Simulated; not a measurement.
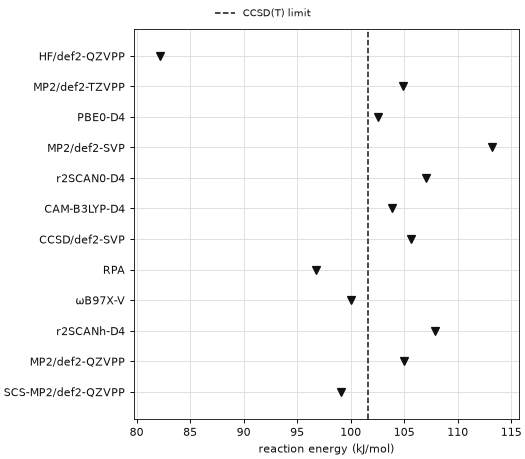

Electronic reaction energy of C₂H₆BF₂N (CN(C)B(F)F) + H₂ ([H][H]) → BHF₂ (FBF) + C₂H₇N (CNC) (SMILES in brackets) at several levels (functionals in def2-TZVPP unless a basis is named), isolated molecules at PBE0-D4 triple-zeta geometries, minima by their frequencies, no zero-point or thermal terms. The line is frozen-core CCSD(T) at the basis limit (MP2 extrapolated from triple and quadruple zeta, plus CCSD(T) less MP2 in a smaller set). RPA holds a correlation term that converges slowly with the basis, so part of the distance to the limit is basis error. The distance of MP2/def2-TZVPP, MP2/def2-SVP, CCSD/def2-SVP, MP2/def2-QZVPP and SCS-MP2/def2-QZVPP to the limit includes basis error.

Question: Which level comes closest to the line (CCSD(T) limit), and which misses most?

Answer: Closest PBE0-D4 (102.6 kJ/mol), against 101.7 kJ/mol; farthest HF/def2-QZVPP (82.2 kJ/mol).

Question: What range do the values span, the line included?

Answer: From 82.2 kJ/mol (HF/def2-QZVPP) to 113.2 kJ/mol (MP2/def2-SVP).

Known limits of this run: one conformer of each flexible molecule.
